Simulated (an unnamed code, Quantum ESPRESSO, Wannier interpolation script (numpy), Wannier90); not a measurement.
# Spin Hall response of 1T MoSe2 monolayer, part 3 of 3

How well does 1T MoSe2 monolayer turn a charge current into a spin current?

Quantum ESPRESSO and Wannier90; PBE, plane waves, spinors with spin–orbit coupling; Wannier interpolation.

So far. Step 4 (Self-consistent run): The run, held to time reversal, converged; its Fermi energy lies at 2.71 eV on this program's zero.

## 10. Interpolation on dense meshes

Level of this step: Wannier interpolation of PBE plane-wave DFT on spinors with spin-orbit coupling, PseudoDojo norm-conserving fully relativistic potentials; rigid bands, intrinsic parts (Wannier interpolation script (numpy)).

Now the model is summed over the zone. Several meshes show the convergence; the finer ones use the symmetry of the state to skip equivalent points.

A script takes Wannier90's subspace and gauge as they are, with no iterations of its own, and reads the exact spin matrices. Pairs of states closer than 0.02 eV are damped in the spin and orbital sums (the key broadening serves the optics alone). Meshes are rounded to multiples of the Wannier mesh, and the results are averaged over the point group, which imposes its zeros and equalities. The cell holds 16.2 Å along the normal, vacuum included. Logs give S/cm of that cell; tables and results give the sheet's conductance, and components with a current or field along the normal have no meaning.

berry.in reads:

```
seed = w
model = wannier90
reduce_mesh = true
fermi_energy = 2.73292
temperature = 100
threads = 4
meshes = 60 60 1  125 125 1  185 185 1
outer_window = -12.53 24.07
frozen_window = -12.53 5.81
broadening = 0.05
```

On the command line:

```console
$ python berry.py berry.in
```

Output:

```text
Wannier interpolation of Berry-phase quantities

 bands 94, functions 28, k-points 25 (5 5 1), neighbours 8
 states in the outer window: 82 to 92; frozen: 24 to 26
 subspace: Omega_I = 34.5821 A^2 [...]; least singular value of the projections 2.59e-01; [...]; share on the trial orbitals 0.9613
 total spread 44.7133 A^2
   n      centre (A)                     spread (A^2)
   1    0.0000    0.0000    8.0800     2.6158
   2    0.0000    0.0000    8.0800     2.6158
   3    0.0000    0.0000    8.0800     1.4512
   4    0.0000    0.0000    8.0800     1.4512
   5    0.0000    0.0000    8.0800     1.3413
   6    0.0000    0.0000    8.0800     1.3413
[...]
sums are averaged over 24 operations of the point group (12 with time reversal)
 model ready after 1 s

 anomalous Hall conductivity at the Fermi level (S/cm)
   mesh            T = 0: yz          zx          xy    |  T: yz          zx          xy       seconds   points summed
   60   60    1          0.0         0.0         0.0  |         0.0         0.0         0.0       2.4      3600
  125  125    1          0.0         0.0         0.0  |         0.0         0.0         0.0       1.6      1625
  185  185    1          0.0         0.0         0.0  |         0.0         0.0         0.0       3.2      3325
 mesh 60 60 1: spin Hall z:xy x:yz y:zx    -224.3      -4.0       9.1; orbital     284.5      41.1     787.6; Nernst   0.000   0.000   0.000
 mesh 125 125 1: spin Hall z:xy x:yz y:zx    -230.2      -4.0       9.4; orbital     288.2      41.2     785.1; Nernst   0.000   0.000   0.000
 mesh 185 185 1: spin Hall z:xy x:yz y:zx    -229.7      -4.0       9.4; orbital     287.4      41.2     785.9; Nernst   0.000   0.000   0.000
 largest part removed by the averaging on the shifted mesh 60 60 1 (noise of model and mesh): ahc 0, shc 3, ohc 5

 at the Fermi level, T = 100 K: states below 18.146, density of states 1.687 /eV a cell
[...]
plasma energies xx yy zz (eV):    2.263    2.263    0.000
[...]
spin Hall conductivity ((hbar/e) S/cm); rows current, columns field
   x       -16.0        0.0        0.0
             0.0       16.0       -4.0
             0.0       -9.4        0.0
   y         0.0       16.0        4.0
            16.0        0.0        0.0
             9.4        0.0        0.0
   z         0.0     -229.7        0.0
           229.7        0.0        0.0
             0.0        0.0        0.0
 orbital (atom-centred) Hall conductivity ((hbar/e) S/cm); rows current, columns field
   x       133.9        0.0        0.0
             0.0     -133.9       41.2
             0.0     -785.9        0.0
   y         0.0     -133.9      -41.2
          -133.9        0.0        0.0
           785.9        0.0        0.0
   z         0.0      287.4        0.0
          -287.4        0.0        0.0
             0.0        0.0        0.0
[...]
done after 8 s
```

Run time: 8.7 s. Hardware: 4 threads of Intel Xeon at 2.70GHz, shared host; peak memory 0.19 GiB.

The coarse mesh showed a gap, so the Fermi energy was left as typed; on the dense mesh the bands cross it and the electron count is off, so these sums are not taken as properties.

Read from the output:

* least singular value of the projections: 0.2593
* miss along the path near the Fermi energy, r.m.s.: 0.0416 eV
* miss along the path near the Fermi energy, largest: 0.1694 eV

## 11. Spin Hall conductivity by postw90

postw90 gives one component by its own formula, as a check of size and sign.

w.win reads:

```
(the same file with)
berry = true
berry_task = shc
shc_method = qiao
berry_kmesh = 55 55 1
shc_alpha = 1
shc_beta = 2
shc_gamma = 3
kubo_adpt_smr = false
kubo_smr_fixed_en_width = 0.05
fermi_energy_min = 1.7329
fermi_energy_max = 3.7329
fermi_energy_step = 0.1
```

On the command line:

```console
$ OMP_NUM_THREADS=1 mpirun -n 4 postw90.x w > shc.out
```

Output:

```text
[excerpt: banners, tables of k-points and intermediate centres left out]
                                    SYSTEM
                                    ------
                              Lattice Vectors (Ang)
                    a_1     3.285519   0.000000  -0.000000
                    a_2    -1.642760   2.845343   0.000000
                    a_3    -0.000000   0.000000  16.160000
                   Unit Cell Volume:     151.07062  (Ang^3)
                        Reciprocal-Space Vectors (Ang^-1)
                    b_1     1.912387   1.104117   0.000000
                    b_2    -0.000000   2.208235  -0.000000
                    b_3     0.000000   0.000000   0.388811
 *----------------------------------------------------------------------------*
 |   Site       Fractional Coordinate          Cartesian Coordinate (Ang)     |
 +----------------------------------------------------------------------------+
 | mo   1   0.00000   0.00000   0.50000   |    0.00000   0.00000   8.08000    |
 | se   1   0.33333   0.66667   0.60649   |   -0.00000   1.89690   9.80082    |
 | se   2   0.66667   0.33333   0.39351   |    1.64276   0.94845   6.35918    |
 *----------------------------------------------------------------------------*
 *-------------------------------- POSTW90 -----------------------------------*
 |  Number of Wannier Functions               :                28             |
 |  Number of electrons per state             :                 1             |
 |  Scissor shift applied to conduction bands :             0.000             |
 |  Number of valence bands                   :       not defined             |
 |  Fermi energy     :      21 steps from    1.733 to    3.733 eV             |
 |  Output verbosity (1=low, 5=high)          :                 1             |
[... cut ...]
 | Completeness relation is fully satisfied [Eq. (B1), PRB 56, 12847 (1997)]  |
 +----------------------------------------------------------------------------+
 |                  b_k Vectors (Ang^-1) and Weights (Ang^2)                  |
 |                  ----------------------------------------                  |
 |            No.         b_k(x)      b_k(y)      b_k(z)        w_b           |
 |            ---        --------------------------------     --------        |
 +----------------------------------------------------------------------------+
 |                           b_k Directions (Ang^-1)                          |
 |                           -----------------------                          |
 |            No.           x           y           z                         |
 |            ---        --------------------------------                     |
 +----------------------------------------------------------------------------+
 Reading restart information from file w.chk :
 written on   at 21:13:53 ... done
 Reading overlaps from w.mmn in get_AA_R
 Computed and read Wannier centres different. This can happen for guiding_centres=T
 Reading spin matrices from w.spn in get_SS_R : Created
 Reading spin matrices from w.spn in get_SHC_R : Created
 Reading overlaps from w.mmn in get_SHC_R
 Properties calculated in module  b e r r y
   * Spin Hall Conductivity
     Qiao's SHC (Phys.Rev.B 98.214402)
     Fermi energy scan
 Calculation started
   k-points       wall      diff
 Interpolation grid: 55 55 1
 Using fixed smearing
       fixed smearing width    0.050 eV
 Output data files related to Spin Hall conductivity:
   * w-shc-fermiscan.dat
 All done: postw90 exiting
```

T = 0 K, mesh [55, 55, 1]. Table of spin Hall conductivity, z:xy by shift of the Fermi energy, zero at the Fermi energy typed for the model:

```tsv
shift of the Fermi energy (eV)	spin Hall conductivity, z:xy ((hbar/e) e²/h)
-1.000	-0.195
-0.900	-0.158
-0.800	-0.171
-0.700	-0.199
-0.600	-0.242
-0.500	-0.312
-0.400	-0.415
-0.300	-0.589
-0.200	-1.00
-0.100	-1.46
0.000	-0.818
0.100	-0.251
0.200	0.203
0.300	-0.928
0.400	-1.61
0.500	0.164
0.600	0.516
0.700	0.808
0.800	1.82
0.900	0.639
1.000	0.337
```

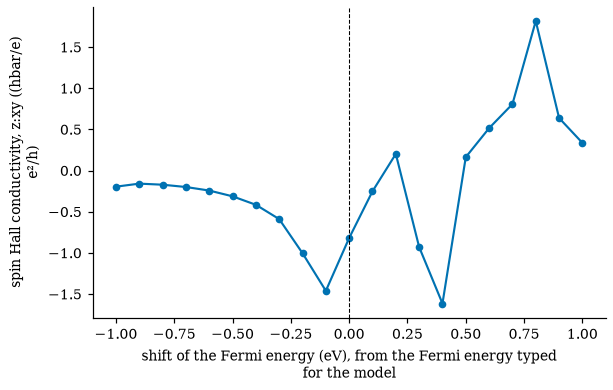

Spin Hall conductivity, z:xy against shift of the Fermi energy.

The scan is centred on the Fermi energy typed for the model. At zero temperature and on this coarse mesh it is a rough check.

## 12. What came out

- Hall conductivities: none obtained

What this shows: No Hall value is taken from this chain: the electron count at the typed Fermi energy is off, as told above.

[Logs and program files are shortened in this print: banners, set-up blocks, solver, clock and traceback lines can be left out without a mark of their own.]

[Logs are printed without paths, hosts, clocks, repeated set-up lines and the standing remarks that a program may print on its own settings, such as how far it seeks lower states.]

[Hosts, paths, dates, database ids (printed as entryN), source tags and the programs' standing remarks are cut or masked in the printed files.]

[Where a cell is said to come from a database of computed structures, the database is the Materials Project.]

[Lattice constants of own cells that a recipe calls measured were typed without a cited source.]

[This study's Quantum ESPRESSO runs used version 7.5.]
